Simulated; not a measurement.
**Ti2NO2 monolayer: phonons and vibrational spectra**

Wanted: phonon frequencies of Ti2NO2 monolayer and what follows from them.

Main program and level: unnamed code; DFT PBEsol, scalar-relativistic, plane waves, PAW; PAW set soft_1.

## Step 1: The structure

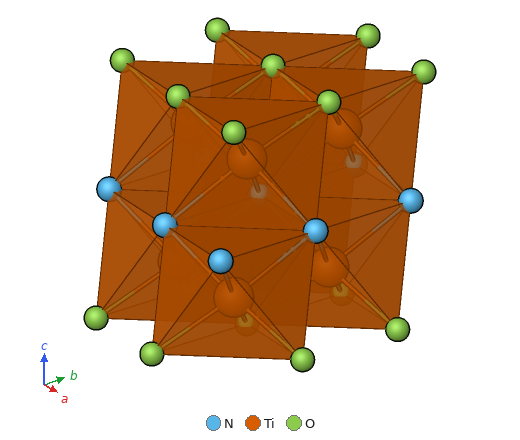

Start, viewed slightly off an axis; nitrogen blue, titanium orange, oxygen green. 2×2×1 cells are drawn. Some periodic images of atoms are drawn too.

The cell holds 5 atoms: 1 N, 2 Ti and 2 O. Its edges and angles: a = 3.040 Å, b = 3.040 Å, c = 20.000 Å, α = 90.0°, β = 90.0°, γ = 120.0°. Vacuum lies along c.

## Step 2: Rough relaxation

A rough relaxation comes first, because large forces or stress need no tight tolerances yet.

The program solves this slab on a cell height of its own, 32.6 Å, in place of the one typed.

Input file input.yaml:

```yaml
crystal:
  lattice:
    - [3.04, 0.0, 0.0]
    - [-1.52, 2.63272, 0.0]
    - [0.0, 0.0, 20.0]
  atoms:
    - { symbol: "N", position: [0.0, 0.0, 0.5] }
    - { symbol: Ti, position: [0.333333, 0.666667, 0.56] }
    - { symbol: Ti, position: [0.666667, 0.333333, 0.44] }
    - { symbol: O, position: [0.666667, 0.333333, 0.61] }
    - { symbol: O, position: [0.333333, 0.666667, 0.39] }
  periodic: [true, true, false]
kpoints:
  mp_grid: { grid: [9, 9, 1] }
hamiltonian:
  xc: pbesol
  pseudopotentials: { kind: paw, paw: { folder: soft_1 }, xc_functional: pbe }
scf:
  occupations: { method: gaussian, width: 0.1 }
output:
  forces: true
  stress: true
  eigenvalues: true
relax:
  adjacent_minimum: "off"
  f_tol: 0.05
  max_steps: 80
  cell: { stress_2d_tol: 0.02 }
```

The run is started by

```bash
> dft run input.yaml --threads 4 --pin off --max-ram 16384MiB --backend cpu --events-out ev --progress --plain --runs-dir out
```

Numbers of over 12 decimals in the logs are rounded to 6 here.

Output:

```text
[...]
cell:  # Å, volume = 247.8852 Å³
    - [2.963133, 0.0, 0]
    - [-1.481567, 2.566149, 0]
    - [0, 0, 32.6]
  atoms:
    - { symbol: N, position: [0, 0, 0.306748] }
    - { symbol: Ti, position: [0.333333, 0.666667, 0.345171] }
    - { symbol: Ti, position: [0.666667, 0.333333, 0.268326] }
    - { symbol: O, position: [0.666667, 0.333333, 0.374168] }
    - { symbol: O, position: [0.333333, 0.666667, 0.239328] }
[key lines of the parts left out:]
SCF converged after 5 iterations
Free energy (F): -6455.460350 eV
Fermi energy:    -5.862052 eV
P = ½ c Tr σ = -0.0048 N/m
```

It took 19 s on 4 threads of Arm Neoverse V1, shared host; peak memory 0.6 GiB.

This run has no spin polarisation although its electron count is odd.

Relaxation path:

```tsv
step	energy less that of the first step (eV)	largest force component (eV/Å)	volume (Å³)
1	0.0000	1.8939	260.91
2	-0.2165	0.6754	246.88
3	-0.2598	0.0760	248.27
4	-0.2602	0.0273	248.32
5	-0.2603	0.0006	248.14
6	-0.2604	0.0004	248.10
7*	-0.2554	0.0014	248.10
8	-0.2556	0.0000	247.89
9*	-0.2555	0.0000	247.89
```

Relaxation steps marked * repeat the geometry before them on a plane-wave basis chosen anew for their cell, so energy and pressure can jump there.

The run keeps the 12 symmetry operations that it works with, so distortions that break them were not tested.

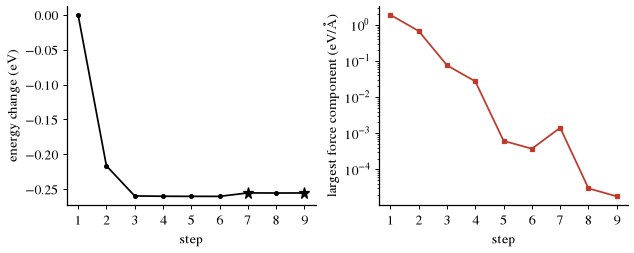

Energy and largest force along the relaxation. Stars mark steps on a basis chosen anew.

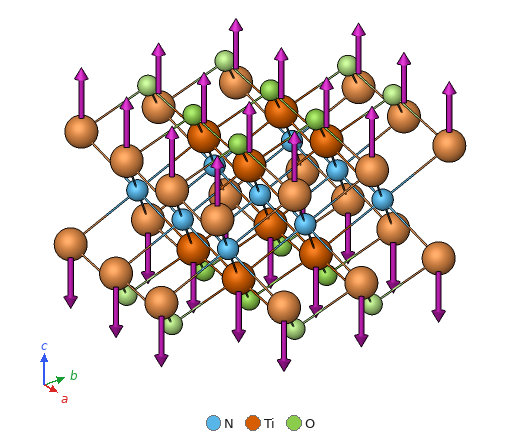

Displacements in the relaxation, exaggerated, measured against the changing cell; the longest in the cell stands for 0.05 Å. 2×2×1 cells are drawn. Some periodic images of atoms are drawn too.

```tsv
cell as run	before	after	change
a (Å)	3.040	2.963	-2.5 %
b (Å)	3.040	2.963	-2.5 %
```

The atoms that moved most (Å, along periodic axes as changes of fractional coordinates times the final cell, across vacuum about the mean position):

```tsv
atom	dx	dy	dz	length
Ti2	0.000	0.000	0.053	0.053
Ti3	0.000	0.000	-0.053	0.053
```

The relaxed structure:

```xyz
5
Lattice="2.9631 0.0000 0.0000 -1.4816 2.5661 0.0000 0.0000 0.0000 32.6000" Properties=species:S:1:pos:R:3
N     0.0000    0.0000   10.0000
Ti    0.0000    1.7108   11.2526
Ti    1.4816    0.8554    8.7474
O     1.4816    0.8554   12.1979
O     0.0000    1.7108    7.8021
```

Numbers from this step:

```yaml
gap_on_the_k_mesh: 0 eV
area_per_atom: 1.521 Å²
```

The relaxation ends with a largest force component of 1.8e-5 eV/Å.

## Step 3: Bringing the structure to rest

Harmonic phonons are second derivatives at a point where the forces vanish, and they are wanted at zero stress, so atoms and cell are relaxed first.

Input file input.yaml:

```yaml
crystal:
  lattice:
    - [2.9631334039, 0.0, 0.0]
    - [-1.481566702, 2.5661488026, 0.0]
    - [0.0, 0.0, 32.6]
  atoms:
    - { symbol: "N", position: [0.0, 0.0, 0.3067484663] }
    - { symbol: Ti, position: [0.3333333333, 0.6666666667, 0.3451706086] }
    - { symbol: Ti, position: [0.6666666667, 0.3333333333, 0.2683263239] }
    - { symbol: O, position: [0.6666666667, 0.3333333333, 0.3741684807] }
    - { symbol: O, position: [0.3333333333, 0.6666666667, 0.2393284519] }
  periodic: [true, true, false]
kpoints:
  mp_grid: { grid: [15, 15, 1] }
hamiltonian:
  xc: pbesol
  pseudopotentials: { kind: paw, paw: { folder: soft_1 }, xc_functional: pbe }
scf:
  occupations: { method: gaussian, width: 0.1 }
output:
  forces: true
  stress: true
  eigenvalues: true
  write_density: true
  write_potential: true
  elf: true
  volumetric_format: npy
relax:
  adjacent_minimum: "off"
  f_tol: 0.005
  max_steps: 80
  cell: { stress_2d_tol: 0.02 }
```

Output:

```text
[...]
Crystal: 5 atoms, lattice volume = 247.885 Å³
Basis set: ecut = 420 eV, 4729 PW (Γ), exchange–correlation on 40×40×450 points (8 copies of the dense FFT grid, shifted against one another)
Bands: 26, of which v1, the nominal top of the filled ones, is band 21 counted from 1 (20 counted from 0)
Symmetry: 12 space group operations
[...]
k-points: 27 of 225
[...]
SCF iter   1: F=—  HF=-6461.513074 eV  |F-HF|=—  |Δ(HF+E_count)|=         —  Δρ=9.48e-2  dr2=2.47e1  ethr=3.10e-3  ⟨swp⟩=10.3  Hψ=5053  notcnv=0
[...]
SCF iter  11: F=-6455.461326 eV  HF=-6455.461326 eV  |F-HF|=5.78e-10  |Δ(HF+E_count)|=   5.10e-8  Δρ=1.45e-7  dr2=2.95e-11  ethr=3.34e-12  ⟨swp⟩=9.3  Hψ=5551  notcnv=0
SCF 1 converged in 11 iterations: F = -6455.461326 eV  dr2 = 2.95e-11
[...]
relax step   1: F+E_penalty+E_count = -6455.46132639 eV  Δ(F+E_penalty+E_count) = +0.000e0 eV  max|allowed force component| = 2.695e-2 eV/Å  Δτ_max = 0.0000 Å  P = +0.050 N/m  Ω = 247.885 Å³  fix = [c, alpha, beta]  reactions: c +0.000 N/m  (11 SCF iters, dr2 threshold 1.00e-7 eV, accepted)
Crystal: 5 atoms, lattice volume = 248.097 Å³
[...]
SCF iter   5: F=-6455.461271 eV  HF=-6455.461271 eV  |F-HF|=3.09e-8  |Δ(HF+E_count)|=   1.21e-7  Δρ=1.66e-6  dr2=1.22e-8  ethr=1.11e-10  ⟨swp⟩=14.5  Hψ=7788  notcnv=0
SCF 2 converged in 5 iterations: F = -6455.461271 eV  dr2 = 1.22e-8
relax step   2: F+E_penalty+E_count = -6455.46127067 eV  Δ(F+E_penalty+E_count) = +5.572e-5 eV  max|allowed force component| = 1.714e-2 eV/Å  Δτ_max = 0.0024 Å  P = -0.020 N/m  Ω = 248.097 Å³  energy of the carried Pulay correction = -1.116e-4 eV  fix = [c, alpha, beta]  reactions: c -0.000 N/m  (5 SCF iters, dr2 threshold 4.54e-8 eV, accepted)
Crystal: 5 atoms, lattice volume = 248.103 Å³
[...]
SCF iter   5: F=-6455.461272 eV  HF=-6455.461272 eV  |F-HF|=2.06e-8  |Δ(HF+E_count)|=   9.35e-8  Δρ=6.06e-7  dr2=1.09e-9  ethr=4.48e-11  ⟨swp⟩=13.9  Hψ=6424  notcnv=0
SCF 3 converged in 5 iterations: F = -6455.461272 eV  dr2 = 1.09e-9
relax step   3: F+E_penalty+E_count = -6455.46127179 eV  Δ(F+E_penalty+E_count) = -1.115e-6 eV  max|allowed force component| = 1.031e-2 eV/Å  Δτ_max = 0.0011 Å  P = -0.026 N/m  Ω = 248.103 Å³  energy of the carried Pulay correction = -1.150e-4 eV  fix = [c, alpha, beta]  reactions: c -0.000 N/m  (5 SCF iters, dr2 threshold 1.84e-8 eV, accepted)
[...]
relax step   4: F+E_penalty+E_count = -6455.46128867 eV  Δ(F+E_penalty+E_count) = -1.689e-5 eV  max|allowed force component| = 3.339e-4 eV/Å  Δτ_max = 0.0005 Å  P = -0.003 N/m  Ω = 248.082 Å³  energy of the carried Pulay correction = -1.037e-4 eV  fix = [c, alpha, beta]  reactions: c -0.000 N/m  (4 SCF iters, dr2 threshold 6.65e-9 eV, accepted)
[...]
SCF iter   5: F=-6455.461387 eV  HF=-6455.461387 eV  |F-HF|=1.34e-8  |Δ(HF+E_count)|=   1.13e-8  Δρ=3.68e-8  dr2=1.84e-12  ethr=1.00e-12  ⟨swp⟩=10.7  Hψ=5259  notcnv=0
SCF 5 converged in 5 iterations: F = -6455.461387 eV  dr2 = 1.84e-12
relax step   5: F+E_penalty+E_count = -6455.46138670 eV  Δ(F+E_penalty+E_count) = -9.803e-5 eV  max|allowed force component| = 2.534e-4 eV/Å  Δτ_max = 0.0000 Å  P = -0.001 N/m  Ω = 248.082 Å³  fix = [c, alpha, beta]  reactions: c -0.000 N/m  stress off target by 5.82e-4 N/m on what of the cell is left free  SCF on the basis re-selected at this cell (its energy is not comparable with the rows above)  (5 SCF iters)
basis re-selected at this cell: Δ(F+E_penalty+E_count) = -9.803e-5 eV, ΔP = +0.003 N/m vs the last step (what re-selecting the basis moved, of the pressure what is left beyond the Pulay correction that the steps carried, after the strain that the cell walked since its last selection, with what the two solves' SCF thresholds leave and, on support functions, any second-order correction that the steps lacked; it is no m [...]
WARN: The output density's exchange-correlation potential varies sharply where the density is thin. Do not read a vacuum level from v_tot or v_xc, or from such a field of the output density. On a cell that repeats whose density bears no net charge and no dipole along the vacuum's axis use v_es (v_loc + v_h of the components); under efield.dipole_correction with no amplitude use v_es + v_field, which holds any externa [...]
SCF converged after 5 iterations
Free energy (F): -6455.461387 eV
[...]
Internal energy: -6455.441307 eV  (E = F + TS)
E sigma→0 (E₀):  -6455.451347 eV
Entropy (-TS):   -0.020080 eV (-4.016 meV/atom)
Fermi energy:    -5.813648 eV
[...]
--- Forces (eV/Å), atoms counted from 1 ---
  atom   1  N      0.00000000    -0.00000000     0.00000000
  atom   2  Ti    -0.00000000     0.00000000     0.00014113
  atom   3  Ti     0.00000000     0.00000000    -0.00014113
  atom   4  O     -0.00000000    -0.00000000    -0.00025340
  atom   5  O      0.00000000     0.00000000     0.00025340
  max |Σ_I F_I| component: 1.85e-17 eV/Å
--- 2D stress c σ (N/m, compression-positive) ---
       -0.000582      -0.000000      -0.000000
       -0.000000      -0.000582       0.000000
       -0.000000       0.000000      -0.000000
  P = ½ c Tr σ = -0.0006 N/m
--- Band table (eV; the first three rows and the last of 27) ---
  k-point 0: bands = [... 17 lower, -8.6168, -8.0788, -8.0788, -5.7835, -5.7835, -4.9963, -4.7882, -4.7882, ... 1 higher]
  k-point 1: bands = [... 17 lower, -8.5071, -8.4184, -8.2506, -5.6996, -5.6003, -5.1435, -4.7790, -4.5715, ... 1 higher]
  k-point 2: bands = [... 17 lower, -9.2425, -8.6181, -8.3171, -5.7702, -5.2474, -5.0364, -4.6857, -4.3134, ... 1 higher]
  k-point 26: bands = [... 17 lower, -10.2578, -9.6438, -9.6438, -5.1950, -4.7717, -4.7717, -3.9178, -3.7816, ... 1 higher]
--- Relaxed structure (4 steps of the walk, 4 accepted, 1 SCFs on fresh bases) ---
[...]
cell:  # Å, volume = 248.0821 Å³
    - [2.964310, 2.8879045384549616e-11, 0]
    - [-1.482155, 2.567167, 0]
    - [0, 0, 32.6]
  atoms:
    - { symbol: N, position: [0, 0, 0.306748] }
    - { symbol: Ti, position: [0.333333, 0.666667, 0.345176] }
    - { symbol: Ti, position: [0.666667, 0.333333, 0.268321] }
    - { symbol: O, position: [0.666667, 0.333333, 0.374104] }
    - { symbol: O, position: [0.333333, 0.666667, 0.239393] }
```

Wall time 21 s (4 threads); peak memory 0.64 GiB; 82 s of CPU time.

Little changed from the start: no atom moved by 0.005 Å and no cell edge by 0.1 %.

This step gave:

```yaml
area_per_atom: 1.522 Å²
```

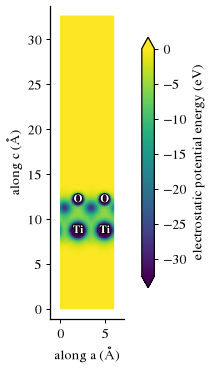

Electrostatic potential energy in the ac plane at fractional y = 0.333, with atoms of Ti and O within 0.2 Å of it. With pseudopotentials it is smooth inside the atoms' cores, unlike the true potential.

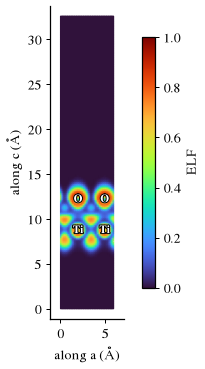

ELF in the ac plane at fractional y = 0.333, with atoms of Ti and O within 0.2 Å of it. It is the smooth field of the valence electrons, not physical close to the nuclei.

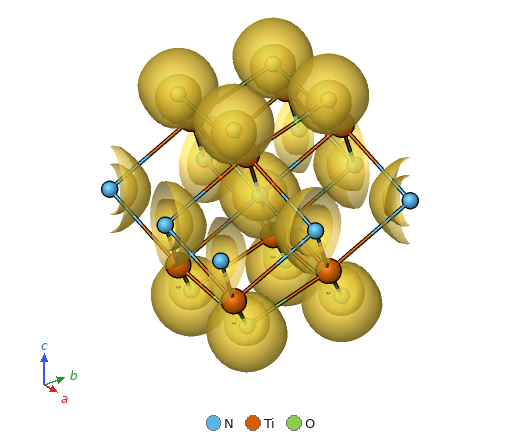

Surface of ELF = 0.77. 2×2×1 cells are drawn.

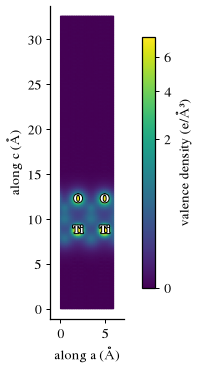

Valence density in the ac plane at fractional y = 0.333, with atoms of Ti and O within 0.2 Å of it. It is the smooth field of the valence electrons, not physical close to the nuclei. The colour scale is stretched toward low values.

## Step 4: Tight relaxation

Phonons need a cell at rest on their own settings, so the relaxation is repeated with tight tolerances on forces and stress on the k mesh and occupations of the first response run.

input.yaml, the sections that differ from step 3:

```yaml
crystal:
  lattice:
    - [2.9643096707, 0.0, 0.0]
    - [-1.4821548354, 2.5671674795, 0.0]
    - [0.0, 0.0, 32.6]
  atoms:
    - { symbol: "N", position: [0.0, 0.0, 0.3067484663] }
    - { symbol: Ti, position: [0.3333333333, 0.6666666667, 0.3451757007] }
    - { symbol: Ti, position: [0.6666666667, 0.3333333333, 0.2683212318] }
    - { symbol: O, position: [0.6666666667, 0.3333333333, 0.3741040565] }
    - { symbol: O, position: [0.3333333333, 0.6666666667, 0.2393928761] }
  periodic: [true, true, false]
kpoints:
  mp_grid: { grid: [18, 18, 1] }
scf:
  occupations: { method: methfessel_paxton, width: 0.2 }
relax:
  adjacent_minimum: "off"
  f_tol: 0.001
  max_steps: 60
  cell: { stress_2d_tol: 0.002 }
# hamiltonian, output: as in step 3
```

Output:

```text
[...]
Crystal: 5 atoms, lattice volume = 248.082 Å³
Basis set: ecut = 420 eV, 4729 PW (Γ), exchange–correlation on 40×40×450 points (8 copies of the dense FFT grid, shifted against one another)
Bands: 26, of which v1, the nominal top of the filled ones, is band 21 counted from 1 (20 counted from 0)
Symmetry: 12 space group operations
[...]
k-points: 37 of 324
[...]
cell:  # Å, volume = 248.0070 Å³
    - [2.963861, 2.8863178220714277e-11, 0]
    - [-1.481930, 2.566779, 0]
    - [0, 0, 32.6]
  atoms:
    - { symbol: N, position: [0, 0, 0.306748] }
    - { symbol: Ti, position: [0.333333, 0.666667, 0.345169] }
    - { symbol: Ti, position: [0.666667, 0.333333, 0.268328] }
    - { symbol: O, position: [0.666667, 0.333333, 0.374120] }
    - { symbol: O, position: [0.333333, 0.666667, 0.239377] }
[key lines of the parts left out:]
SCF converged after 6 iterations
Free energy (F): -6455.456383 eV
Fermi energy:    -5.821950 eV
P = ½ c Tr σ = -0.0012 N/m
```

It took 32 s on 4 threads; peak memory 0.68 GiB.

Little changed from the start: no atom moved by 0.005 Å and no cell edge by 0.1 %.

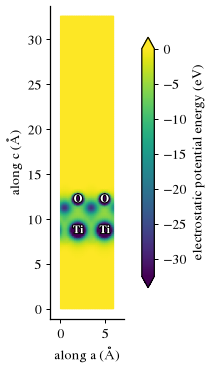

Electrostatic potential energy in the ac plane at fractional y = 0.333, with atoms of Ti and O within 0.2 Å of it. With pseudopotentials it is smooth inside the atoms' cores, unlike the true potential.

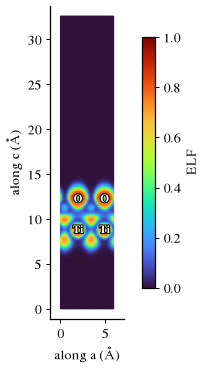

ELF in the ac plane at fractional y = 0.333, with atoms of Ti and O within 0.2 Å of it. It is the smooth field of the valence electrons, not physical close to the nuclei.

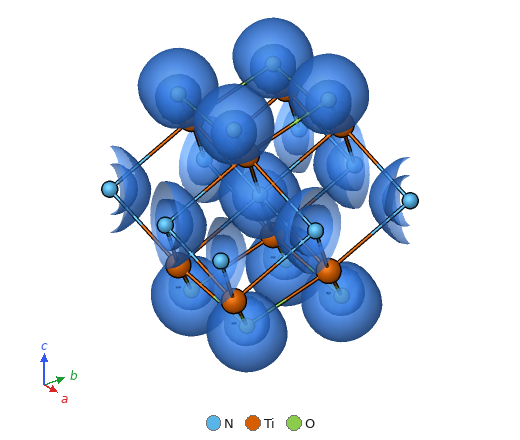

Surface of ELF = 0.77. 2×2×1 cells are drawn.

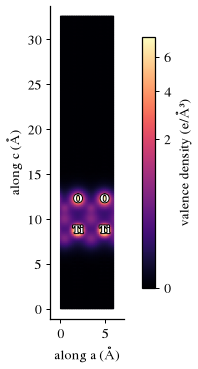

Valence density in the ac plane at fractional y = 0.333, with atoms of Ti and O within 0.2 Å of it. It is the smooth field of the valence electrons, not physical close to the nuclei. The colour scale is stretched toward low values.

The largest force component left is 0.0083 meV/Å, within the tolerances set.

[end of part 1 of 2]

[Logs are printed without paths, hosts, clocks, repeated set-up lines and the standing remarks that a program may print on its own settings, such as how far it seeks lower states.]

[Hosts, paths, dates, database ids (printed as entryN), source tags and the programs' standing remarks are cut or masked in the printed files.]
